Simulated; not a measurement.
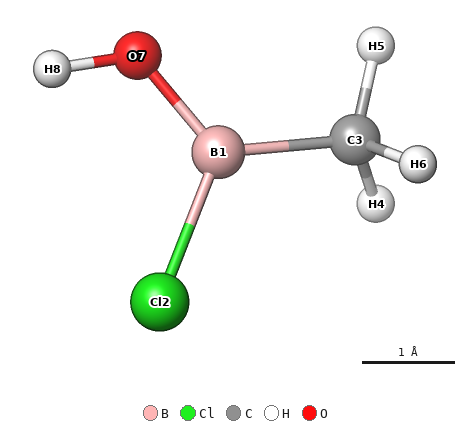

*The input geometry (ball-and-stick view, seen at a tilt; atoms are numbered from 1 in the order of the input).*

Bond lengths as drawn: B–C 1.56 Å, B–Cl 1.87 Å, B–O 1.37 Å, C–H 1.10 to 1.11 Å and H–O 0.99 Å.

# Molecular dynamics of CH$_{4}$BClO (part 1 of 6)

System: CH$_{4}$BClO.
Method: RKS BLYP-D4/6-31G.

It belongs to a series of runs on one base structure; here: dynamics from the start. Figures and captions count atoms from 1; the log counts them from 0 in places.

**Input**
```yaml
crystal:
  periodic: [false, false, false]
  atoms:
    - { symbol: B, position_ang: [0.035553, -0.175621, -0.086571] }
    - { symbol: Cl, position_ang: [-0.017811, -0.467896, 1.758197] }
    - { symbol: C, position_ang: [1.405364, 0.01934, -0.807489] }
    - { symbol: H, position_ang: [2.044799, -0.873903, -0.682714] }
    - { symbol: H, position_ang: [1.269258, 0.206413, -1.884429] }
    - { symbol: H, position_ang: [1.967347, 0.863578, -0.368529] }
    - { symbol: O, position_ang: [-1.158399, -0.143304, -0.767282] }
    - { symbol: H, position_ang: [-1.992911, -0.275407, -0.258485] }
basis:
  gaussian: { orbitals: "6-31G" }
hamiltonian:
  xc: blyp
  dispersion: d4
md:
  timestep: 0.5
  n_steps: 250
  ensemble: nvt_nose_hoover
  temperature: 300.0
  initial_velocities: maxwell_boltzmann
  seed: 157607
  nose_hoover: { tau: 300.0, chain_length: 5 }
  masses: [{ species: H, mass: 2.014 }]
```

Machine: 1 thread of Arm Neoverse V2, 24 GiB of memory available, shared host.

Command:
```bash
dft run input.yaml --threads 1 --pin off --max-ram 2048MiB --backend cpu --events-out ev --progress --plain --runs-dir out
```

**The program's output**
```
Engine: dft, aarch64-unknown-linux-gnu
Functional definition: BLYP
  parameter beta = 0.0042
  parameter a = 0.04918
  parameter b = 0.132
  parameter c = 0.2533
  parameter d = 0.349
  exchange = b88_x(beta = beta)
  correlation = lyp_c(a = a, b = b, c = c, d = d)
645 factors; integrals over basis functions are off by at most 1.5e-4 eV
mean field evaluation 1: about -16338.4309 eV, gradient 6.6e1 eV
mean field evaluation 2: about -16310.8482 eV, gradient 1.3e2 eV
mean field evaluation 4: about -16347.4771 eV, gradient 5.5e0 eV
mean field evaluation 8: about -16347.5433 eV, gradient 3.6e-1 eV
mean field evaluation 16: about -16347.5436 eV, gradient 7.8e-6 eV
mean field -16347.54364850 eV, -600.7611483191 hartree, gradient 7.8e-6 eV, S^2 0.000000; 0 other end points of the search recorded, 0 dependent functions left out
the calculation of the forces begins
reference -16347.54390576 eV, -600.7611577736 hartree; 20, 20 occupied and 28, 28 virtual orbitals, 645 factors
md step     0: t =     0.00 fs  T =   300.0 K  F+E_penalty+E_count = -16347.84200134 eV  E_kin = 0.232668 eV  conserved = -16347.60933334 eV  (24 SCF iters)
these checks for a lower state are left out or cut short: starts, cluster_reference, orbital_swaps, neighbouring_geometries, increment
645 factors; integrals over basis functions are off by at most 1.5e-4 eV
mean field -16347.54160127 eV, -600.7610730850 hartree, gradient 1.5e-5 eV, S^2 0.000000; 0 other end points of the search recorded, 0 dependent functions left out
the calculation of the forces begins
reference -16347.54185849 eV, -600.7610825376 hartree; 20, 20 occupied and 28, 28 virtual orbitals, 645 factors
md step     1: t =     0.50 fs  T =   297.6 K  F+E_penalty+E_count = -16347.84015266 eV  E_kin = 0.230833 eV  conserved = -16347.60931986 eV  (21 SCF iters, 3 dispersion substeps)
[... from here on the SCF iterations and repeated set-up lines of each step are left out, up to the last step ...]
md step     2: t =     1.00 fs  T =   290.8 K  F+E_penalty+E_count = -16347.83482599 eV  E_kin = 0.225547 eV  conserved = -16347.60927930 eV  (22 SCF iters, 3 dispersion substeps)
md step     3: t =     1.50 fs  T =   280.4 K  F+E_penalty+E_count = -16347.82667137 eV  E_kin = 0.217452 eV  conserved = -16347.60921974 eV  (22 SCF iters, 3 dispersion substeps)
md step     4: t =     2.00 fs  T =   267.5 K  F+E_penalty+E_count = -16347.81664166 eV  E_kin = 0.207490 eV  conserved = -16347.60915163 eV  (22 SCF iters, 3 dispersion substeps)
md step     5: t =     2.50 fs  T =   253.7 K  F+E_penalty+E_count = -16347.80582763 eV  E_kin = 0.196742 eV  conserved = -16347.60908562 eV  (22 SCF iters, 3 dispersion substeps)
md step     6: t =     3.00 fs  T =   240.2 K  F+E_penalty+E_count = -16347.79528726 eV  E_kin = 0.186257 eV  conserved = -16347.60903117 eV  (21 SCF iters, 3 dispersion substeps)
md step     7: t =     3.50 fs  T =   228.1 K  F+E_penalty+E_count = -16347.78589388 eV  E_kin = 0.176900 eV  conserved = -16347.60899534 eV  (21 SCF iters, 3 dispersion substeps)
md step     8: t =     4.00 fs  T =   218.2 K  F+E_penalty+E_count = -16347.77822296 eV  E_kin = 0.169243 eV  conserved = -16347.60898203 eV  (20 SCF iters, 3 dispersion substeps)
md step     9: t =     4.50 fs  T =   210.8 K  F+E_penalty+E_count = -16347.77248981 eV  E_kin = 0.163502 eV  conserved = -16347.60899146 eV  (22 SCF iters, 3 dispersion substeps)
md step    10: t =     5.00 fs  T =   205.7 K  F+E_penalty+E_count = -16347.76854444 eV  E_kin = 0.159528 eV  conserved = -16347.60902042 eV  (22 SCF iters, 3 dispersion substeps)
md step    11: t =     5.50 fs  T =   202.3 K  F+E_penalty+E_count = -16347.76592188 eV  E_kin = 0.156865 eV  conserved = -16347.60906318 eV  (22 SCF iters, 3 dispersion substeps)
md step    12: t =     6.00 fs  T =   199.6 K  F+E_penalty+E_count = -16347.76393890 eV  E_kin = 0.154835 eV  conserved = -16347.60911140 eV  (22 SCF iters, 3 dispersion substeps)
md step    13: t =     6.50 fs  T =   196.9 K  F+E_penalty+E_count = -16347.76182649 eV  E_kin = 0.152680 eV  conserved = -16347.60915583 eV  (21 SCF iters, 3 dispersion substeps)
md step    14: t =     7.00 fs  T =   193.0 K  F+E_penalty+E_count = -16347.75887761 eV  E_kin = 0.149702 eV  conserved = -16347.60918764 eV  (22 SCF iters, 3 dispersion substeps)
md step    15: t =     7.50 fs  T =   187.5 K  F+E_penalty+E_count = -16347.75458895 eV  E_kin = 0.145404 eV  conserved = -16347.60919972 eV  (22 SCF iters, 3 dispersion substeps)
md step    16: t =     8.00 fs  T =   180.0 K  F+E_penalty+E_count = -16347.74877257 eV  E_kin = 0.139601 eV  conserved = -16347.60918835 eV  (21 SCF iters, 3 dispersion substeps)
md step    17: t =     8.50 fs  T =   170.8 K  F+E_penalty+E_count = -16347.74161371 eV  E_kin = 0.132480 eV  conserved = -16347.60915413 eV  (21 SCF iters, 3 dispersion substeps)
md step    18: t =     9.00 fs  T =   160.6 K  F+E_penalty+E_count = -16347.73365765 eV  E_kin = 0.124578 eV  conserved = -16347.60910266 eV  (22 SCF iters, 3 dispersion substeps)
md step    19: t =     9.50 fs  T =   150.5 K  F+E_penalty+E_count = -16347.72571945 eV  E_kin = 0.116702 eV  conserved = -16347.60904385 eV  (22 SCF iters, 3 dispersion substeps)
md step    20: t =    10.00 fs  T =   141.5 K  F+E_penalty+E_count = -16347.71872704 eV  E_kin = 0.109767 eV  conserved = -16347.60899004 eV  (21 SCF iters, 3 dispersion substeps)
md step    21: t =    10.50 fs  T =   134.9 K  F+E_penalty+E_count = -16347.71352676 eV  E_kin = 0.104606 eV  conserved = -16347.60895339 eV  (20 SCF iters, 3 dispersion substeps)
md step    22: t =    11.00 fs  T =   131.2 K  F+E_penalty+E_count = -16347.71069363 eV  E_kin = 0.101787 eV  conserved = -16347.60894286 eV  (25 SCF iters, 3 dispersion substeps)
md step    23: t =    11.50 fs  T =   130.8 K  F+E_penalty+E_count = -16347.71039246 eV  E_kin = 0.101471 eV  conserved = -16347.60896169 eV  (20 SCF iters, 3 dispersion substeps)
md step    24: t =    12.00 fs  T =   133.3 K  F+E_penalty+E_count = -16347.71232729 eV  E_kin = 0.103365 eV  conserved = -16347.60900659 eV  (21 SCF iters, 3 dispersion substeps)
md step    25: t =    12.50 fs  T =   137.7 K  F+E_penalty+E_count = -16347.71579325 eV  E_kin = 0.106774 eV  conserved = -16347.60906844 eV  (22 SCF iters, 3 dispersion substeps)
md step    26: t =    13.00 fs  T =   142.8 K  F+E_penalty+E_count = -16347.71981895 eV  E_kin = 0.110739 eV  conserved = -16347.60913460 eV  (21 SCF iters, 3 dispersion substeps)
md step    27: t =    13.50 fs  T =   147.3 K  F+E_penalty+E_count = -16347.72336262 eV  E_kin = 0.114230 eV  conserved = -16347.60919236 eV  (21 SCF iters, 3 dispersion substeps)
md step    28: t =    14.00 fs  T =   150.0 K  F+E_penalty+E_count = -16347.72551262 eV  E_kin = 0.116348 eV  conserved = -16347.60923122 eV  (21 SCF iters, 3 dispersion substeps)
md step    29: t =    14.50 fs  T =   150.2 K  F+E_penalty+E_count = -16347.72564910 eV  E_kin = 0.116476 eV  conserved = -16347.60924556 eV  (22 SCF iters, 3 dispersion substeps)
md step    30: t =    15.00 fs  T =   147.5 K  F+E_penalty+E_count = -16347.72353446 eV  E_kin = 0.114379 eV  conserved = -16347.60923493 eV  (22 SCF iters, 3 dispersion substeps)
md step    31: t =    15.50 fs  T =   142.1 K  F+E_penalty+E_count = -16347.71932390 eV  E_kin = 0.110207 eV  conserved = -16347.60920315 eV  (22 SCF iters, 3 dispersion substeps)
md step    32: t =    16.00 fs  T =   134.7 K  F+E_penalty+E_count = -16347.71350556 eV  E_kin = 0.104441 eV  conserved = -16347.60915771 eV  (22 SCF iters, 3 dispersion substeps)
md step    33: t =    16.50 fs  T =   126.1 K  F+E_penalty+E_count = -16347.70678815 eV  E_kin = 0.097781 eV  conserved = -16347.60910709 eV  (22 SCF iters, 3 dispersion substeps)
md step    34: t =    17.00 fs  T =   117.4 K  F+E_penalty+E_count = -16347.69996522 eV  E_kin = 0.091012 eV  conserved = -16347.60905972 eV  (22 SCF iters, 3 dispersion substeps)
md step    35: t =    17.50 fs  T =   109.4 K  F+E_penalty+E_count = -16347.69378015 eV  E_kin = 0.084871 eV  conserved = -16347.60902292 eV  (22 SCF iters, 3 dispersion substeps)
md step    36: t =    18.00 fs  T =   103.1 K  F+E_penalty+E_count = -16347.68881366 eV  E_kin = 0.079932 eV  conserved = -16347.60900103 eV  (22 SCF iters, 3 dispersion substeps)
md step    37: t =    18.50 fs  T =    98.7 K  F+E_penalty+E_count = -16347.68541258 eV  E_kin = 0.076543 eV  conserved = -16347.60899542 eV  (21 SCF iters, 3 dispersion substeps)
md step    38: t =    19.00 fs  T =    96.4 K  F+E_penalty+E_count = -16347.68366642 eV  E_kin = 0.074794 eV  conserved = -16347.60900464 eV  (22 SCF iters, 3 dispersion substeps)
md step    39: t =    19.50 fs  T =    96.1 K  F+E_penalty+E_count = -16347.68343085 eV  E_kin = 0.074545 eV  conserved = -16347.60902470 eV  (22 SCF iters, 3 dispersion substeps)
md step    40: t =    20.00 fs  T =    97.3 K  F+E_penalty+E_count = -16347.68438876 eV  E_kin = 0.075485 eV  conserved = -16347.60905034 eV  (22 SCF iters, 3 dispersion substeps)
md step    41: t =    20.50 fs  T =    99.6 K  F+E_penalty+E_count = -16347.68613125 eV  E_kin = 0.077208 eV  conserved = -16347.60907660 eV  (22 SCF iters, 3 dispersion substeps)
md step    42: t =    21.00 fs  T =   102.2 K  F+E_penalty+E_count = -16347.68823786 eV  E_kin = 0.079300 eV  conserved = -16347.60909958 eV  (22 SCF iters, 3 dispersion substeps)
md step    43: t =    21.50 fs  T =   104.9 K  F+E_penalty+E_count = -16347.69033958 eV  E_kin = 0.081392 eV  conserved = -16347.60911702 eV  (22 SCF iters, 3 dispersion substeps)
md step    44: t =    22.00 fs  T =   107.3 K  F+E_penalty+E_count = -16347.69215542 eV  E_kin = 0.083205 eV  conserved = -16347.60912855 eV  (21 SCF iters, 3 dispersion substeps)
md step    45: t =    22.50 fs  T =   109.0 K  F+E_penalty+E_count = -16347.69350238 eV  E_kin = 0.084556 eV  conserved = -16347.60913444 eV  (22 SCF iters, 3 dispersion substeps)
md step    46: t =    23.00 fs  T =   110.1 K  F+E_penalty+E_count = -16347.69429130 eV  E_kin = 0.085354 eV  conserved = -16347.60913521 eV  (26 SCF iters, 3 dispersion substeps)
md step    47: t =    23.50 fs  T =   110.4 K  F+E_penalty+E_count = -16347.69452054 eV  E_kin = 0.085597 eV  conserved = -16347.60913075 eV  (22 SCF iters, 3 dispersion substeps)
md step    48: t =    24.00 fs  T =   110.1 K  F+E_penalty+E_count = -16347.69427709 eV  E_kin = 0.085375 eV  conserved = -16347.60912036 eV  (21 SCF iters, 3 dispersion substeps)
md step    49: t =    24.50 fs  T =   109.4 K  F+E_penalty+E_count = -16347.69374337 eV  E_kin = 0.084868 eV  conserved = -16347.60910389 eV  (22 SCF iters, 3 dispersion substeps)
md step    50: t =    25.00 fs  T =   108.8 K  F+E_penalty+E_count = -16347.69319583 eV  E_kin = 0.084353 eV  conserved = -16347.60908286 eV  (22 SCF iters, 3 dispersion substeps)
md step    51: t =    25.50 fs  T =   108.5 K  F+E_penalty+E_count = -16347.69297855 eV  E_kin = 0.084168 eV  conserved = -16347.60906084 eV  (22 SCF iters, 3 dispersion substeps)
md step    52: t =    26.00 fs  T =   109.2 K  F+E_penalty+E_count = -16347.69344428 eV  E_kin = 0.084663 eV  conserved = -16347.60904351 eV  (22 SCF iters, 3 dispersion substeps)
md step    53: t =    26.50 fs  T =   111.0 K  F+E_penalty+E_count = -16347.69486846 eV  E_kin = 0.086106 eV  conserved = -16347.60903642 eV  (22 SCF iters, 3 dispersion substeps)
md step    54: t =    27.00 fs  T =   114.2 K  F+E_penalty+E_count = -16347.69736317 eV  E_kin = 0.088606 eV  conserved = -16347.60904339 eV  (22 SCF iters, 3 dispersion substeps)
md step    55: t =    27.50 fs  T =   118.7 K  F+E_penalty+E_count = -16347.70082028 eV  E_kin = 0.092056 eV  conserved = -16347.60906453 eV  (21 SCF iters, 3 dispersion substeps)
md step    56: t =    28.00 fs  T =   123.9 K  F+E_penalty+E_count = -16347.70490951 eV  E_kin = 0.096127 eV  conserved = -16347.60909611 eV  (21 SCF iters, 3 dispersion substeps)
md step    57: t =    28.50 fs  T =   129.4 K  F+E_penalty+E_count = -16347.70913552 eV  E_kin = 0.100333 eV  conserved = -16347.60913177 eV  (21 SCF iters, 3 dispersion substeps)
md step    58: t =    29.00 fs  T =   134.2 K  F+E_penalty+E_count = -16347.71293758 eV  E_kin = 0.104119 eV  conserved = -16347.60916380 eV  (22 SCF iters, 3 dispersion substeps)
md step    59: t =    29.50 fs  T =   137.9 K  F+E_penalty+E_count = -16347.71580424 eV  E_kin = 0.106980 eV  conserved = -16347.60918620 eV  (22 SCF iters, 3 dispersion substeps)
md step    60: t =    30.00 fs  T =   140.0 K  F+E_penalty+E_count = -16347.71736837 eV  E_kin = 0.108552 eV  conserved = -16347.60919540 eV  (22 SCF iters, 3 dispersion substeps)
md step    61: t =    30.50 fs  T =   140.1 K  F+E_penalty+E_count = -16347.71746380 eV  E_kin = 0.108670 eV  conserved = -16347.60919121 eV  (23 SCF iters, 3 dispersion substeps)
md step    62: t =    31.00 fs  T =   138.4 K  F+E_penalty+E_count = -16347.71613483 eV  E_kin = 0.107375 eV  conserved = -16347.60917552 eV  (23 SCF iters, 3 dispersion substeps)
md step    63: t =    31.50 fs  T =   135.2 K  F+E_penalty+E_count = -16347.71360895 eV  E_kin = 0.104891 eV  conserved = -16347.60915166 eV  (23 SCF iters, 3 dispersion substeps)
md step    64: t =    32.00 fs  T =   131.0 K  F+E_penalty+E_count = -16347.71024786 eV  E_kin = 0.101576 eV  conserved = -16347.60912300 eV  (23 SCF iters, 3 dispersion substeps)
md step    65: t =    32.50 fs  T =   126.2 K  F+E_penalty+E_count = -16347.70649567 eV  E_kin = 0.097873 eV  conserved = -16347.60909232 eV  (22 SCF iters, 3 dispersion substeps)
md step    66: t =    33.00 fs  T =   121.5 K  F+E_penalty+E_count = -16347.70283545 eV  E_kin = 0.094260 eV  conserved = -16347.60906149 eV  (22 SCF iters, 3 dispersion substeps)
md step    67: t =    33.50 fs  T =   117.6 K  F+E_penalty+E_count = -16347.69975662 eV  E_kin = 0.091228 eV  conserved = -16347.60903220 eV  (22 SCF iters, 3 dispersion substeps)
md step    68: t =    34.00 fs  T =   115.1 K  F+E_penalty+E_count = -16347.69772481 eV  E_kin = 0.089239 eV  conserved = -16347.60900671 eV  (22 SCF iters, 3 dispersion substeps)
md step    69: t =    34.50 fs  T =   114.4 K  F+E_penalty+E_count = -16347.69714287 eV  E_kin = 0.088692 eV  conserved = -16347.60898831 eV  (20 SCF iters, 3 dispersion substeps)
md step    70: t =    35.00 fs  T =   115.9 K  F+E_penalty+E_count = -16347.69829648 eV  E_kin = 0.089870 eV  conserved = -16347.60898126 eV  (26 SCF iters, 3 dispersion substeps)
md step    71: t =    35.50 fs  T =   119.8 K  F+E_penalty+E_count = -16347.70128977 eV  E_kin = 0.092874 eV  conserved = -16347.60898917 eV  (21 SCF iters, 3 dispersion substeps)
md step    72: t =    36.00 fs  T =   125.8 K  F+E_penalty+E_count = -16347.70599171 eV  E_kin = 0.097571 eV  conserved = -16347.60901325 eV  (20 SCF iters, 3 dispersion substeps)
md step    73: t =    36.50 fs  T =   133.6 K  F+E_penalty+E_count = -16347.71201962 eV  E_kin = 0.103581 eV  conserved = -16347.60905098 eV  (21 SCF iters, 3 dispersion substeps)
md step    74: t =    37.00 fs  T =   142.2 K  F+E_penalty+E_count = -16347.71878000 eV  E_kin = 0.110319 eV  conserved = -16347.60909620 eV  (21 SCF iters, 3 dispersion substeps)
md step    75: t =    37.50 fs  T =   151.0 K  F+E_penalty+E_count = -16347.72556836 eV  E_kin = 0.117087 eV  conserved = -16347.60914005 eV  (22 SCF iters, 3 dispersion substeps)
md step    76: t =    38.00 fs  T =   158.9 K  F+E_penalty+E_count = -16347.73170942 eV  E_kin = 0.123221 eV  conserved = -16347.60917310 eV  (22 SCF iters, 3 dispersion substeps)
md step    77: t =    38.50 fs  T =   165.3 K  F+E_penalty+E_count = -16347.73670327 eV  E_kin = 0.128227 eV  conserved = -16347.60918794 eV  (23 SCF iters, 3 dispersion substeps)
md step    78: t =    39.00 fs  T =   170.1 K  F+E_penalty+E_count = -16347.74033992 eV  E_kin = 0.131899 eV  conserved = -16347.60918111 eV  (23 SCF iters, 3 dispersion substeps)
md step    79: t =    39.50 fs  T =   173.3 K  F+E_penalty+E_count = -16347.74275224 eV  E_kin = 0.134368 eV  conserved = -16347.60915358 eV  (23 SCF iters, 3 dispersion substeps)
md step    80: t =    40.00 fs  T =   175.5 K  F+E_penalty+E_count = -16347.74439475 eV  E_kin = 0.136083 eV  conserved = -16347.60911175 eV  (23 SCF iters, 3 dispersion substeps)
md step    81: t =    40.50 fs  T =   177.6 K  F+E_penalty+E_count = -16347.74594595 eV  E_kin = 0.137712 eV  conserved = -16347.60906512 eV  (23 SCF iters, 3 dispersion substeps)
md step    82: t =    41.00 fs  T =   180.5 K  F+E_penalty+E_count = -16347.74815562 eV  E_kin = 0.139993 eV  conserved = -16347.60902504 eV  (22 SCF iters, 3 dispersion substeps)
md step    83: t =    41.50 fs  T =   185.1 K  F+E_penalty+E_count = -16347.75166519 eV  E_kin = 0.143558 eV  conserved = -16347.60900221 eV  (21 SCF iters, 3 dispersion substeps)
md step    84: t =    42.00 fs  T =   191.8 K  F+E_penalty+E_count = -16347.75684101 eV  E_kin = 0.148766 eV  conserved = -16347.60900364 eV  (22 SCF iters, 3 dispersion substeps)
md step    85: t =    42.50 fs  T =   200.6 K  F+E_penalty+E_count = -16347.76366255 eV  E_kin = 0.155596 eV  conserved = -16347.60903122 eV  (21 SCF iters, 3 dispersion substeps)
md step    86: t =    43.00 fs  T =   211.0 K  F+E_penalty+E_count = -16347.77169511 eV  E_kin = 0.163617 eV  conserved = -16347.60908065 eV  (21 SCF iters, 3 dispersion substeps)
md step    87: t =    43.50 fs  T =   221.9 K  F+E_penalty+E_count = -16347.78015890 eV  E_kin = 0.172059 eV  conserved = -16347.60914190 eV  (21 SCF iters, 3 dispersion substeps)
md step    88: t =    44.00 fs  T =   232.0 K  F+E_penalty+E_count = -16347.78808175 eV  E_kin = 0.179964 eV  conserved = -16347.60920217 eV  (22 SCF iters, 3 dispersion substeps)
md step    89: t =    44.50 fs  T =   240.3 K  F+E_penalty+E_count = -16347.79449771 eV  E_kin = 0.186377 eV  conserved = -16347.60924914 eV  (22 SCF iters, 3 dispersion substeps)
md step    90: t =    45.00 fs  T =   245.7 K  F+E_penalty+E_count = -16347.79864333 eV  E_kin = 0.190544 eV  conserved = -16347.60927338 eV  (22 SCF iters, 3 dispersion substeps)
```

Run time: the BLYP-D4/6-31G dynamics run behind this (8 atoms in its input) took 5.8 min of wall time on one thread of Arm Neoverse V2. The machine was shared, so the time is rough. The program was a development build.
